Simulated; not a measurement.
Single-point calculation, with input and output: LaTl

- system: LaTl (2 atoms in the cell)
- method: DFT r2SCAN, scalar-relativistic, plane waves, PAW, no spin polarisation

The structure was built on a prototype by a generator; it need not be a known phase. Figures and captions count atoms from 1; the log counts them from 0 in places.

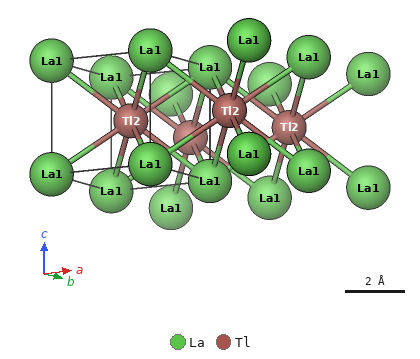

**Figure 1.** The structure (ball-and-stick view of the cell of the calculation, repeated 2 × 2 × 1, seen at an oblique angle; atoms are numbered from 1 in the order of the input). An atom can appear more than once, as a periodic image. Near neighbours in the periodic cell (some may lie outside the picture): La has 8 Tl at 3.41 Å; Tl has 8 La at 3.41 Å.

### The input
```yaml
crystal:
  lattice:
    - [3.9359980666, 0.0, 0.0]
    - [0.0, 3.9359980666, 0.0]
    - [0.0, 0.0, 3.9359980666]
  atoms:
    - { symbol: La, position: [0.0, 0.0, 0.0] }
    - { symbol: Tl, position: [0.5, 0.5, 0.5] }
basis:
  ecutwfc: 500
kpoints:
  mp_grid: { grid: [4, 4, 4] }
hamiltonian:
  xc: r2scan
scf:
  occupations: { method: gaussian, width: 0.1 }
output:
  forces: true
  stress: true
  eigenvalues: true
```

Command:
```bash
dft run input.yaml --threads 4 --pin off --max-ram 10240MiB --backend cpu --events-out ev --progress --plain --runs-dir out
```

### Log
```
Engine: dft, aarch64-unknown-linux-gnu
Pseudopotentials: kind: paw
Pseudopotential: La, paw, valence charge 11, recommended cutoff 500 eV (meta_gga), La.paw
Pseudopotential: Tl, paw, valence charge 13, recommended cutoff 500 eV (meta_gga), Tl.paw
Functional definition: r2SCAN
  parameter k0 = 0.174
  parameter k1 = 0.065
  parameter a1 = 4.9479
  exchange = r2scan_x(k0 = k0, k1 = k1, a1 = a1)
  correlation = r2scan_c
Crystal: 2 atoms, lattice volume = 60.977 Å³
Basis set: ecut = 500 eV, 1551 PW (Γ), exchange–correlation on 120×120×120 points (64 copies of the dense FFT grid, shifted against one another)
Bands: 16, of which v1, the nominal top of the filled ones, is band 12 counted from 1 (11 counted from 0)
Symmetry: 48 space group operations
Space group: Pm-3m (ITA 221), of the structure as read, at distance tolerance 3.9e-5 Å
k-points: 10 of 64
Non-local potential: La, projectors of the file, l = 0: 3, l = 1: 2, l = 2: 2, l = 3: 3
Non-local potential: Tl, projectors of the file, l = 0: 2, l = 1: 2, l = 2: 2, l = 3: 1
PAW form: soft (Blöchl's): semilocal exchange-correlation on the pseudo side does not see the compensation charge
PAW frozen core: La, regenerated for the run's functional (the file was generated under x = pbe(κ = 0.804, μ = 0.2195149727645171), c = pbe(β = 0.06672455060314922))
PAW frozen core: Tl, regenerated for the run's functional (the file was generated under x = pbe(κ = 0.804, μ = 0.2195149727645171), c = pbe(β = 0.06672455060314922))
PAW one-centre angular grid: La, 974 points (default); XC on 160 Gauss nodes
PAW one-centre angular grid: Tl, 590 points (default); XC on 160 Gauss nodes
Initial density: superposition of atomic densities (neutral atoms: chi_scale 0, normalization atom), corrected by the library's trained network
Initial wavefunctions: pseudopotential atomic-orbital guess
Functional: x = r2scan, c = r2scan; τ floored in thin density (d = 2e-4 eV/Å³)
SCF iter   1: F=—  HF=-17724.206767 eV  |F-HF|=—  |Δ(HF+E_count)|=         —  Δρ=9.12e-3  dr2=9.43e-2  dr2_τ=1.74e-2  ethr=1.77e-3  ⟨swp⟩=4.3  Hψ=732  notcnv=0
preconditioner: auto → Resta (q_TF=auto, 2.336 Å⁻¹)  ε∞=4.1  [insulator: Δε(μ)=0.145 eV  Ē_g=12.653 eV  σ=0.100 eV  W_gap=0.65  n_scr=18 (ndim 8)  ℏωp=22.3 eV  f_vac=0.000  D(μ)=3.39/eV (n_scr^D=26)  ε∞_Penn≈4.1]
SCF iter   2: F=—  HF=-17724.265889 eV  |F-HF|=—  |Δ(HF+E_count)|=   5.91e-2  Δρ=3.93e-3  dr2=1.99e-2  dr2_τ=1.07e-3  ethr=3.93e-4  ⟨swp⟩=3.1  Hψ=410  notcnv=0
SCF iter   3: F=—  HF=-17724.266471 eV  |F-HF|=—  |Δ(HF+E_count)|=   5.82e-4  Δρ=1.23e-3  dr2=1.17e-3  dr2_τ=7.43e-5  ethr=8.29e-5  ⟨swp⟩=2.9  Hψ=318  notcnv=0
SCF iter   4: F=—  HF=-17724.267302 eV  |F-HF|=—  |Δ(HF+E_count)|=   8.31e-4  Δρ=5.22e-4  dr2=3.10e-4  dr2_τ=3.72e-6  ethr=4.89e-6  ⟨swp⟩=2.9  Hψ=320  notcnv=0
SCF iter   5: F=—  HF=-17724.267411 eV  |F-HF|=—  |Δ(HF+E_count)|=   1.09e-4  Δρ=1.19e-4  dr2=1.26e-5  dr2_τ=2.86e-7  ethr=1.29e-6  ⟨swp⟩=2.2  Hψ=235  notcnv=0
SCF iter   6: F=—  HF=-17724.267427 eV  |F-HF|=—  |Δ(HF+E_count)|=   1.63e-5  Δρ=2.46e-5  dr2=3.22e-7  dr2_τ=1.06e-8  ethr=5.24e-8  ⟨swp⟩=2.0  Hψ=275  notcnv=0
SCF iter   7: F=-17724.267428 eV  HF=-17724.267428 eV  |F-HF|=4.44e-8  |Δ(HF+E_count)|=   4.12e-7  Δρ=9.10e-6  dr2=5.77e-8  dr2_τ=1.07e-9  ethr=4.17e-10  ⟨swp⟩=6.4  Hψ=814  notcnv=0
SCF 1 converged in 7 iterations: F = -17724.267428 eV  dr2 = 5.77e-8
  greatest PAW one-centre occupation: 0.966 electrons in one spin orbital (limit 2), on the La atom at site 0 (counted from 0), in its partial waves of l = 0
SCF converged after 7 iterations
Free energy (F): -17724.267428 eV
Harris-Foulkes:  -17724.267428 eV  (|F-HF|=4.44e-8)
Internal energy: -17724.252559 eV  (E = F + TS)
E sigma→0 (E₀):  -17724.259993 eV
Entropy (-TS):   -0.014869 eV (-7.435 meV/atom)
Fermi energy:    11.813331 eV
--- Per-component energies (eV) ---
  E_band       = -24.537295
  E_kinetic    = 528.374049
  E_local      = -1194.534696  (includes V_loc(G=0)·N_el)
  E_nonlocal   = 410.524109
  E_hartree    = 436.709241
  E_xc         = -350.371079
  E_vxc        = -317.102321  (∫ρ·V_xc dr)
  E_paw        = -15631.407777  (= ΣΔE_a)
  E_vpaw       = -345.587866  (= ΣTr[D̂ρ^β])
  E_aug_tail   = 0.000020  (compensation charges beyond the density's cutoff)
  E_vtau       = 20.373990  (kinetic-family band-sum trace: ∫τ·v_τ [+ j·A + Jᵃ·Aᵃ] dr)
  E_ewald      = -1924.654700
  E_core_change = 1.108273  (= ΣΔE_core)
  E_smearing   = -0.014869  (= −TS)
  E_closure    = -0.000000  (closes the sum)
  Σ components = -17724.267428   (vs F -17724.267428, Δ=0.00e0)
--- Forces (eV/Å), atoms counted from 1 ---
  atom   1  La     0.00000000    -0.00000000    -0.00000000
  atom   2  Tl     0.00000000     0.00000000    -0.00000000
  max |Σ_I F_I| component: 5.07e-29 eV/Å
--- Stress (GPa, compression-positive) ---
        2.039610      -0.000000       0.000000
        0.000000       2.039610       0.000000
        0.000000       0.000000       2.039610
  P = ⅓ Tr σ = 2.0396 GPa (20.396 kbar)
--- Band table (eV; the first three rows and the last of 10) ---
  k-point 0: bands = ["-22.3696", "-5.4443", "-5.4443", "-5.4443", "-0.0523", "-0.0523", "0.1134", "0.1134", "0.1134", "3.4407", "11.6449", "11.6449", "13.4718", "13.4718", "13.4718", "13.8128"]
  k-point 1: bands = ["-22.3487", "-5.7594", "-5.4304", "-5.4304", "-0.0372", "0.0739", "0.1195", "0.1195", "0.1198", "4.2319", "10.6566", "11.7677", "13.0480", "13.0480", "13.3657", "13.7267"]
  k-point 2: bands = ["-22.3276", "-6.0483", "-5.4165", "-5.4165", "-0.0220", "0.1263", "0.1267", "0.1267", "0.1992", "5.4516", "8.6221", "11.9141", "12.4545", "12.4545", "13.6150", "13.7587"]
  k-point 9: bands = ["-22.2510", "-5.8662", "-5.8662", "-5.8662", "0.1271", "0.1271", "0.1271", "0.3144", "0.3144", "6.9751", "9.2192", "9.2192", "9.2192", "13.8479", "13.8479", "13.8479"]
```

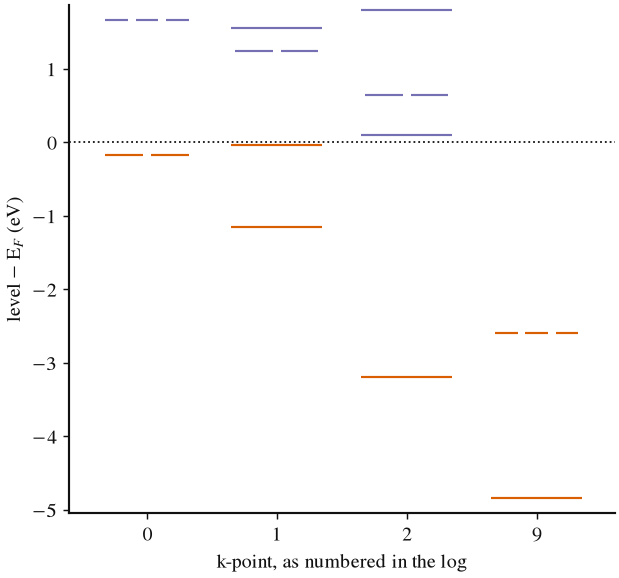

**Figure 2.** Kohn–Sham levels near the Fermi level (dotted) at the few k-points that the log prints; levels within 0.02 eV of each other stand side by side. The system is metallic on the full mesh.

### Results in brief

- outcome: converged
- space group (tolerance 0.01 Å): Pm-3m (221)
- electrons treated: 24
- free energy: −17724.2674 eV
- Fermi energy: 11.813 eV
- gap on the k-point mesh: none (metallic)
- pressure: 2.04 GPa
- largest force (length of the vector): under 0.001 eV/Å
- hardware: 4 threads of Arm Neoverse V2, 24 GiB of memory available, shared host
- wall time: 1.3 s (CPU time 3 s)
- peak memory: 0.44 GiB

Spin–orbit coupling is left out, which matters for Tl.
